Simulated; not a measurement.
CH5AlO: molecular dynamics (part 1 of 3)

- system: CH5AlO
- method: RKS CAM-B3LYP/STO-3G

It belongs to a series of runs on one base structure; here: dynamics from the start. Figures and captions count atoms from 1; the log counts them from 0 in places.

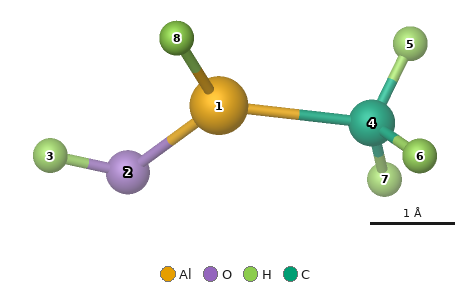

Figure 1. The structure as given in the input (ball-and-stick view, seen at a tilt; atoms are numbered from 1 in the order of the input). Sticks mark near contacts.

## Input file
```yaml
crystal:
  periodic: [false, false, false]
  atoms:
    - { symbol: Al, position_ang: [-0.006504, -0.107806, -0.017405] }
    - { symbol: O, position_ang: [0.057562, 0.09919, 1.657991] }
    - { symbol: H, position_ang: [-0.891616, 0.013792, 2.009511] }
    - { symbol: C, position_ang: [1.655275, 0.002484, -0.935117] }
    - { symbol: H, position_ang: [1.910048, -0.941564, -1.427564] }
    - { symbol: H, position_ang: [1.637412, 0.7648, -1.720519] }
    - { symbol: H, position_ang: [2.48551, 0.248757, -0.267323] }
    - { symbol: H, position_ang: [-1.321487, -0.361154, -0.678274] }
basis:
  gaussian: { orbitals: STO-3G }
hamiltonian:
  xc: cam_b3lyp
md:
  timestep: 0.25
  n_steps: 150
  ensemble: nve_milne
  temperature: 1500.0
  initial_velocities: maxwell_boltzmann
  seed: 170670
  masses: [{ species: H, mass: 10.0 }]
```

Run on 1 thread of Intel Xeon @ 2.50GHz (Skylake/Cascade Lake), 32 GiB of memory available, shared host.

Run as:
```bash
dft run input.yaml --threads 1 --pin off --max-ram 2048MiB --backend cpu --events-out ev --progress --plain --runs-dir out
```

## Output
```
Engine: dft, x86_64-unknown-linux-gnu
Functional definition: CAM-B3LYP
  parameter alpha = 0.19
  parameter beta = 0.46
  parameter omega = 0.33/bohr
  parameter ac = 0.81
  exchange = (1 - alpha - beta)*b88_x + beta*b88_x_sr(omega) + alpha*exact_x + beta*exact_x_lr(omega)
  correlation = (1 - ac)*vwn5_c + ac*lyp_c
327 factors; integrals over basis functions are off by at most 1.6e-5 eV
143 factors; integrals over basis functions are off by at most 7.7e-7 eV
mean field evaluation 1: about -9638.0238 eV, gradient 2.6e1 eV
mean field evaluation 2: about -9637.9231 eV, gradient 3.0e1 eV
mean field evaluation 4: about -9640.3833 eV, gradient 6.7e-1 eV
mean field evaluation 8: about -9640.3431 eV, gradient 1.4e-3 eV
mean field -9640.34306554 eV, -354.2760731993 hartree, gradient 6.1e-5 eV, S^2 0.000000; 0 other end points of the search recorded, 0 dependent functions left out
the calculation of the forces begins
reference -9640.34314692 eV, -354.2760761900 hartree; 16, 16 occupied and 8, 8 virtual orbitals, 327 factors
md step     0: t =     0.00 fs  T =  1500.0 K  F+E_penalty+E_count = -9640.34306554 eV  E_kin = 1.163340 eV  conserved = -9639.17972555 eV  (20 SCF iters)
these checks for a lower state are left out or cut short: starts, cluster_reference, orbital_swaps, neighbouring_geometries, increment
327 factors; integrals over basis functions are off by at most 1.6e-5 eV
143 factors; integrals over basis functions are off by at most 7.9e-7 eV
mean field evaluation 16: about -9640.3423 eV, gradient 4.5e-4 eV
mean field -9640.34225601 eV, -354.2760434497 hartree, gradient 9.2e-6 eV, S^2 0.000000; 0 other end points of the search recorded, 0 dependent functions left out
the calculation of the forces begins
reference -9640.34233741 eV, -354.2760464410 hartree; 16, 16 occupied and 8, 8 virtual orbitals, 327 factors
md step     1: t =     0.25 fs  T =  1499.0 K  F+E_penalty+E_count = -9640.34225601 eV  E_kin = 1.162530 eV  conserved = -9639.17972582 eV  (20 SCF iters)
[... from here on the SCF iterations and repeated set-up lines of each step are left out, up to the last step ...]
md step     2: t =     0.50 fs  T =  1495.8 K  F+E_penalty+E_count = -9640.33982841 eV  E_kin = 1.160103 eV  conserved = -9639.17972512 eV  (19 SCF iters)
md step     3: t =     0.75 fs  T =  1490.6 K  F+E_penalty+E_count = -9640.33580170 eV  E_kin = 1.156076 eV  conserved = -9639.17972547 eV  (20 SCF iters)
md step     4: t =     1.00 fs  T =  1483.4 K  F+E_penalty+E_count = -9640.33021347 eV  E_kin = 1.150488 eV  conserved = -9639.17972515 eV  (19 SCF iters)
md step     5: t =     1.25 fs  T =  1474.3 K  F+E_penalty+E_count = -9640.32311882 eV  E_kin = 1.143394 eV  conserved = -9639.17972508 eV  (19 SCF iters)
md step     6: t =     1.50 fs  T =  1463.3 K  F+E_penalty+E_count = -9640.31458885 eV  E_kin = 1.134863 eV  conserved = -9639.17972544 eV  (20 SCF iters)
md step     7: t =     1.75 fs  T =  1450.5 K  F+E_penalty+E_count = -9640.30470889 eV  E_kin = 1.124984 eV  conserved = -9639.17972516 eV  (20 SCF iters)
md step     8: t =     2.00 fs  T =  1436.2 K  F+E_penalty+E_count = -9640.29357676 eV  E_kin = 1.113852 eV  conserved = -9639.17972511 eV  (20 SCF iters)
md step     9: t =     2.25 fs  T =  1420.4 K  F+E_penalty+E_count = -9640.28130079 eV  E_kin = 1.101575 eV  conserved = -9639.17972545 eV  (19 SCF iters)
md step    10: t =     2.50 fs  T =  1403.2 K  F+E_penalty+E_count = -9640.26799775 eV  E_kin = 1.088273 eV  conserved = -9639.17972518 eV  (19 SCF iters)
md step    11: t =     2.75 fs  T =  1384.9 K  F+E_penalty+E_count = -9640.25379088 eV  E_kin = 1.074066 eV  conserved = -9639.17972514 eV  (19 SCF iters)
md step    12: t =     3.00 fs  T =  1365.6 K  F+E_penalty+E_count = -9640.23880783 eV  E_kin = 1.059082 eV  conserved = -9639.17972544 eV  (19 SCF iters)
md step    13: t =     3.25 fs  T =  1345.4 K  F+E_penalty+E_count = -9640.22317864 eV  E_kin = 1.043453 eV  conserved = -9639.17972522 eV  (19 SCF iters)
md step    14: t =     3.50 fs  T =  1324.6 K  F+E_penalty+E_count = -9640.20703397 eV  E_kin = 1.027309 eV  conserved = -9639.17972518 eV  (19 SCF iters)
md step    15: t =     3.75 fs  T =  1303.3 K  F+E_penalty+E_count = -9640.19050281 eV  E_kin = 1.010778 eV  conserved = -9639.17972499 eV  (19 SCF iters)
md step    16: t =     4.00 fs  T =  1281.6 K  F+E_penalty+E_count = -9640.17371248 eV  E_kin = 0.993988 eV  conserved = -9639.17972480 eV  (20 SCF iters)
md step    17: t =     4.25 fs  T =  1259.8 K  F+E_penalty+E_count = -9640.15678463 eV  E_kin = 0.977060 eV  conserved = -9639.17972479 eV  (20 SCF iters)
md step    18: t =     4.50 fs  T =  1238.0 K  F+E_penalty+E_count = -9640.13983555 eV  E_kin = 0.960111 eV  conserved = -9639.17972497 eV  (20 SCF iters)
md step    19: t =     4.75 fs  T =  1216.2 K  F+E_penalty+E_count = -9640.12297447 eV  E_kin = 0.943250 eV  conserved = -9639.17972490 eV  (21 SCF iters)
md step    20: t =     5.00 fs  T =  1194.7 K  F+E_penalty+E_count = -9640.10630242 eV  E_kin = 0.926577 eV  conserved = -9639.17972492 eV  (21 SCF iters)
md step    21: t =     5.25 fs  T =  1173.6 K  F+E_penalty+E_count = -9640.08991149 eV  E_kin = 0.910186 eV  conserved = -9639.17972504 eV  (20 SCF iters)
md step    22: t =     5.50 fs  T =  1152.9 K  F+E_penalty+E_count = -9640.07388393 eV  E_kin = 0.894159 eV  conserved = -9639.17972496 eV  (20 SCF iters)
md step    23: t =     5.75 fs  T =  1132.8 K  F+E_penalty+E_count = -9640.05829153 eV  E_kin = 0.878567 eV  conserved = -9639.17972490 eV  (20 SCF iters)
md step    24: t =     6.00 fs  T =  1113.4 K  F+E_penalty+E_count = -9640.04319564 eV  E_kin = 0.863470 eV  conserved = -9639.17972522 eV  (20 SCF iters)
md step    25: t =     6.25 fs  T =  1094.6 K  F+E_penalty+E_count = -9640.02864548 eV  E_kin = 0.848920 eV  conserved = -9639.17972534 eV  (20 SCF iters)
md step    26: t =     6.50 fs  T =  1076.6 K  F+E_penalty+E_count = -9640.01467933 eV  E_kin = 0.834954 eV  conserved = -9639.17972536 eV  (20 SCF iters)
md step    27: t =     6.75 fs  T =  1059.4 K  F+E_penalty+E_count = -9640.00132416 eV  E_kin = 0.821599 eV  conserved = -9639.17972534 eV  (20 SCF iters)
md step    28: t =     7.00 fs  T =  1042.9 K  F+E_penalty+E_count = -9639.98859515 eV  E_kin = 0.808870 eV  conserved = -9639.17972524 eV  (20 SCF iters)
md step    29: t =     7.25 fs  T =  1027.3 K  F+E_penalty+E_count = -9639.97649675 eV  E_kin = 0.796771 eV  conserved = -9639.17972526 eV  (20 SCF iters)
md step    30: t =     7.50 fs  T =  1012.6 K  F+E_penalty+E_count = -9639.96502199 eV  E_kin = 0.785297 eV  conserved = -9639.17972517 eV  (20 SCF iters)
md step    31: t =     7.75 fs  T =   998.5 K  F+E_penalty+E_count = -9639.95415348 eV  E_kin = 0.774428 eV  conserved = -9639.17972527 eV  (20 SCF iters)
md step    32: t =     8.00 fs  T =   985.3 K  F+E_penalty+E_count = -9639.94386385 eV  E_kin = 0.764139 eV  conserved = -9639.17972529 eV  (20 SCF iters)
md step    33: t =     8.25 fs  T =   972.7 K  F+E_penalty+E_count = -9639.93411636 eV  E_kin = 0.754391 eV  conserved = -9639.17972514 eV  (20 SCF iters)
md step    34: t =     8.50 fs  T =   960.8 K  F+E_penalty+E_count = -9639.92486551 eV  E_kin = 0.745140 eV  conserved = -9639.17972529 eV  (20 SCF iters)
md step    35: t =     8.75 fs  T =   949.4 K  F+E_penalty+E_count = -9639.91605815 eV  E_kin = 0.736333 eV  conserved = -9639.17972543 eV  (20 SCF iters)
md step    36: t =     9.00 fs  T =   938.6 K  F+E_penalty+E_count = -9639.90763388 eV  E_kin = 0.727909 eV  conserved = -9639.17972522 eV  (20 SCF iters)
md step    37: t =     9.25 fs  T =   928.1 K  F+E_penalty+E_count = -9639.89952668 eV  E_kin = 0.719801 eV  conserved = -9639.17972542 eV  (20 SCF iters)
md step    38: t =     9.50 fs  T =   918.0 K  F+E_penalty+E_count = -9639.89166565 eV  E_kin = 0.711940 eV  conserved = -9639.17972546 eV  (20 SCF iters)
md step    39: t =     9.75 fs  T =   908.1 K  F+E_penalty+E_count = -9639.88397626 eV  E_kin = 0.704251 eV  conserved = -9639.17972520 eV  (21 SCF iters)
md step    40: t =    10.00 fs  T =   898.3 K  F+E_penalty+E_count = -9639.87638155 eV  E_kin = 0.696656 eV  conserved = -9639.17972544 eV  (20 SCF iters)
md step    41: t =    10.25 fs  T =   888.5 K  F+E_penalty+E_count = -9639.86880355 eV  E_kin = 0.689078 eV  conserved = -9639.17972549 eV  (22 SCF iters)
md step    42: t =    10.50 fs  T =   878.6 K  F+E_penalty+E_count = -9639.86116455 eV  E_kin = 0.681439 eV  conserved = -9639.17972519 eV  (20 SCF iters)
md step    43: t =    10.75 fs  T =   868.6 K  F+E_penalty+E_count = -9639.85338850 eV  E_kin = 0.673663 eV  conserved = -9639.17972546 eV  (20 SCF iters)
md step    44: t =    11.00 fs  T =   858.3 K  F+E_penalty+E_count = -9639.84540243 eV  E_kin = 0.665677 eV  conserved = -9639.17972546 eV  (20 SCF iters)
md step    45: t =    11.25 fs  T =   847.7 K  F+E_penalty+E_count = -9639.83713801 eV  E_kin = 0.657413 eV  conserved = -9639.17972512 eV  (20 SCF iters)
md step    46: t =    11.50 fs  T =   836.6 K  F+E_penalty+E_count = -9639.82853247 eV  E_kin = 0.648807 eV  conserved = -9639.17972526 eV  (20 SCF iters)
md step    47: t =    11.75 fs  T =   825.0 K  F+E_penalty+E_count = -9639.81953087 eV  E_kin = 0.639806 eV  conserved = -9639.17972530 eV  (20 SCF iters)
md step    48: t =    12.00 fs  T =   812.8 K  F+E_penalty+E_count = -9639.81008627 eV  E_kin = 0.630361 eV  conserved = -9639.17972494 eV  (20 SCF iters)
md step    49: t =    12.25 fs  T =   800.0 K  F+E_penalty+E_count = -9639.80016157 eV  E_kin = 0.620436 eV  conserved = -9639.17972527 eV  (20 SCF iters)
md step    50: t =    12.50 fs  T =   786.5 K  F+E_penalty+E_count = -9639.78973043 eV  E_kin = 0.610005 eV  conserved = -9639.17972531 eV  (20 SCF iters)
md step    51: t =    12.75 fs  T =   772.4 K  F+E_penalty+E_count = -9639.77877814 eV  E_kin = 0.599053 eV  conserved = -9639.17972495 eV  (19 SCF iters)
md step    52: t =    13.00 fs  T =   757.6 K  F+E_penalty+E_count = -9639.76730237 eV  E_kin = 0.587577 eV  conserved = -9639.17972534 eV  (19 SCF iters)
md step    53: t =    13.25 fs  T =   742.2 K  F+E_penalty+E_count = -9639.75531343 eV  E_kin = 0.575588 eV  conserved = -9639.17972538 eV  (20 SCF iters)
md step    54: t =    13.50 fs  T =   726.1 K  F+E_penalty+E_count = -9639.74283486 eV  E_kin = 0.563110 eV  conserved = -9639.17972502 eV  (20 SCF iters)
md step    55: t =    13.75 fs  T =   709.4 K  F+E_penalty+E_count = -9639.72990321 eV  E_kin = 0.550178 eV  conserved = -9639.17972537 eV  (20 SCF iters)
md step    56: t =    14.00 fs  T =   692.2 K  F+E_penalty+E_count = -9639.71656767 eV  E_kin = 0.536842 eV  conserved = -9639.17972542 eV  (20 SCF iters)
md step    57: t =    14.25 fs  T =   674.6 K  F+E_penalty+E_count = -9639.70288963 eV  E_kin = 0.523165 eV  conserved = -9639.17972507 eV  (21 SCF iters)
md step    58: t =    14.50 fs  T =   656.6 K  F+E_penalty+E_count = -9639.68894172 eV  E_kin = 0.509216 eV  conserved = -9639.17972538 eV  (20 SCF iters)
md step    59: t =    14.75 fs  T =   638.4 K  F+E_penalty+E_count = -9639.67480662 eV  E_kin = 0.495081 eV  conserved = -9639.17972542 eV  (20 SCF iters)
md step    60: t =    15.00 fs  T =   620.0 K  F+E_penalty+E_count = -9639.66057553 eV  E_kin = 0.480850 eV  conserved = -9639.17972511 eV  (20 SCF iters)
md step    61: t =    15.25 fs  T =   601.7 K  F+E_penalty+E_count = -9639.64634659 eV  E_kin = 0.466621 eV  conserved = -9639.17972540 eV  (20 SCF iters)
md step    62: t =    15.50 fs  T =   583.4 K  F+E_penalty+E_count = -9639.63222279 eV  E_kin = 0.452497 eV  conserved = -9639.17972545 eV  (21 SCF iters)
md step    63: t =    15.75 fs  T =   565.5 K  F+E_penalty+E_count = -9639.61830984 eV  E_kin = 0.438585 eV  conserved = -9639.17972518 eV  (21 SCF iters)
md step    64: t =    16.00 fs  T =   548.0 K  F+E_penalty+E_count = -9639.60471414 eV  E_kin = 0.424989 eV  conserved = -9639.17972552 eV  (20 SCF iters)
md step    65: t =    16.25 fs  T =   531.0 K  F+E_penalty+E_count = -9639.59153987 eV  E_kin = 0.411814 eV  conserved = -9639.17972555 eV  (20 SCF iters)
md step    66: t =    16.50 fs  T =   514.7 K  F+E_penalty+E_count = -9639.57888733 eV  E_kin = 0.399162 eV  conserved = -9639.17972533 eV  (20 SCF iters)
md step    67: t =    16.75 fs  T =   499.2 K  F+E_penalty+E_count = -9639.56685028 eV  E_kin = 0.387125 eV  conserved = -9639.17972553 eV  (21 SCF iters)
md step    68: t =    17.00 fs  T =   484.5 K  F+E_penalty+E_count = -9639.55551375 eV  E_kin = 0.375788 eV  conserved = -9639.17972555 eV  (20 SCF iters)
md step    69: t =    17.25 fs  T =   470.9 K  F+E_penalty+E_count = -9639.54495219 eV  E_kin = 0.365227 eV  conserved = -9639.17972539 eV  (20 SCF iters)
md step    70: t =    17.50 fs  T =   458.4 K  F+E_penalty+E_count = -9639.53522777 eV  E_kin = 0.355502 eV  conserved = -9639.17972554 eV  (21 SCF iters)
md step    71: t =    17.75 fs  T =   447.0 K  F+E_penalty+E_count = -9639.52638889 eV  E_kin = 0.346663 eV  conserved = -9639.17972555 eV  (20 SCF iters)
md step    72: t =    18.00 fs  T =   436.8 K  F+E_penalty+E_count = -9639.51846921 eV  E_kin = 0.338744 eV  conserved = -9639.17972544 eV  (20 SCF iters)
md step    73: t =    18.25 fs  T =   427.8 K  F+E_penalty+E_count = -9639.51148712 eV  E_kin = 0.331762 eV  conserved = -9639.17972552 eV  (20 SCF iters)
md step    74: t =    18.50 fs  T =   420.0 K  F+E_penalty+E_count = -9639.50544540 eV  E_kin = 0.325720 eV  conserved = -9639.17972552 eV  (19 SCF iters)
md step    75: t =    18.75 fs  T =   413.4 K  F+E_penalty+E_count = -9639.50033156 eV  E_kin = 0.320606 eV  conserved = -9639.17972556 eV  (20 SCF iters)
md step    76: t =    19.00 fs  T =   408.0 K  F+E_penalty+E_count = -9639.49611833 eV  E_kin = 0.316393 eV  conserved = -9639.17972558 eV  (20 SCF iters)
md step    77: t =    19.25 fs  T =   403.6 K  F+E_penalty+E_count = -9639.49276497 eV  E_kin = 0.313039 eV  conserved = -9639.17972558 eV  (20 SCF iters)
md step    78: t =    19.50 fs  T =   400.3 K  F+E_penalty+E_count = -9639.49021852 eV  E_kin = 0.310493 eV  conserved = -9639.17972559 eV  (20 SCF iters)
md step    79: t =    19.75 fs  T =   398.0 K  F+E_penalty+E_count = -9639.48841563 eV  E_kin = 0.308690 eV  conserved = -9639.17972556 eV  (20 SCF iters)
md step    80: t =    20.00 fs  T =   396.6 K  F+E_penalty+E_count = -9639.48728448 eV  E_kin = 0.307559 eV  conserved = -9639.17972554 eV  (20 SCF iters)
md step    81: t =    20.25 fs  T =   395.9 K  F+E_penalty+E_count = -9639.48674699 eV  E_kin = 0.307021 eV  conserved = -9639.17972562 eV  (19 SCF iters)
md step    82: t =    20.50 fs  T =   395.8 K  F+E_penalty+E_count = -9639.48672118 eV  E_kin = 0.306996 eV  conserved = -9639.17972553 eV  (20 SCF iters)
md step    83: t =    20.75 fs  T =   396.4 K  F+E_penalty+E_count = -9639.48712340 eV  E_kin = 0.307398 eV  conserved = -9639.17972551 eV  (20 SCF iters)
md step    84: t =    21.00 fs  T =   397.3 K  F+E_penalty+E_count = -9639.48787069 eV  E_kin = 0.308145 eV  conserved = -9639.17972562 eV  (21 SCF iters)
md step    85: t =    21.25 fs  T =   398.6 K  F+E_penalty+E_count = -9639.48888306 eV  E_kin = 0.309158 eV  conserved = -9639.17972548 eV  (20 SCF iters)
md step    86: t =    21.50 fs  T =   400.2 K  F+E_penalty+E_count = -9639.49008529 eV  E_kin = 0.310360 eV  conserved = -9639.17972546 eV  (20 SCF iters)
md step    87: t =    21.75 fs  T =   401.9 K  F+E_penalty+E_count = -9639.49140886 eV  E_kin = 0.311683 eV  conserved = -9639.17972563 eV  (20 SCF iters)
md step    88: t =    22.00 fs  T =   403.7 K  F+E_penalty+E_count = -9639.49279347 eV  E_kin = 0.313068 eV  conserved = -9639.17972551 eV  (20 SCF iters)
md step    89: t =    22.25 fs  T =   405.5 K  F+E_penalty+E_count = -9639.49418797 eV  E_kin = 0.314462 eV  conserved = -9639.17972548 eV  (20 SCF iters)
md step    90: t =    22.50 fs  T =   407.2 K  F+E_penalty+E_count = -9639.49555149 eV  E_kin = 0.315826 eV  conserved = -9639.17972569 eV  (20 SCF iters)
```

Time and hardware: the CAM-B3LYP/STO-3G dynamics run behind this (8 atoms in its input) took 3.2 min of wall time on one thread of Intel Xeon Platinum 8259CL (Skylake/Cascade Lake). The machine was shared, so the time is rough. The program was a development build.
